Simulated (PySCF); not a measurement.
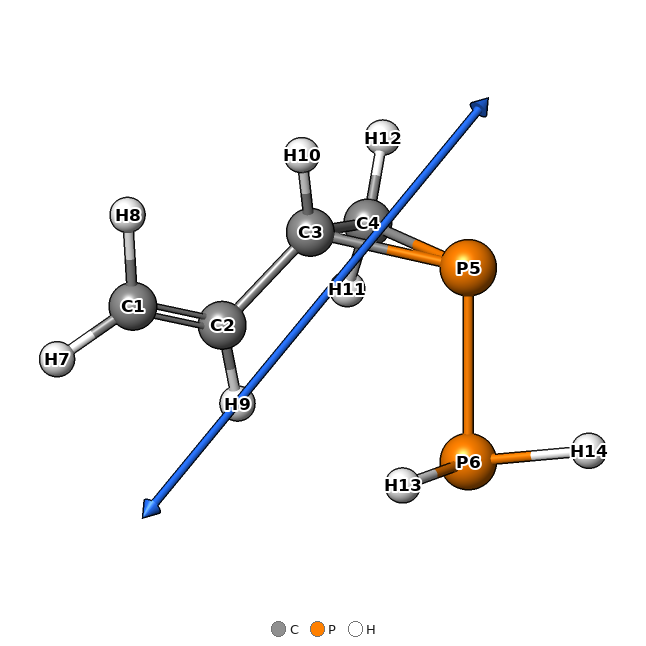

The double arrow shows the direction of the transition dipole to excited singlet state 2 (its length means nothing). Geometry: a distorted geometry made from a computed GFN2-xTB structure, not a minimum. Method: TDDFT PBE0/def2-SVPD, vertical, gas phase, core orbitals frozen in the response (PySCF 2.14.0).

Give its energy, strength and character.

5.32 eV (233 nm), oscillator strength 0.058, mainly HOMO → LUMO (weight 0.60); transition dipole 1.70 D.

The TDDFT PBE0/def2-SVPD run behind this (14 atoms in its input) took 70 s of wall time on one thread (processor not recorded).
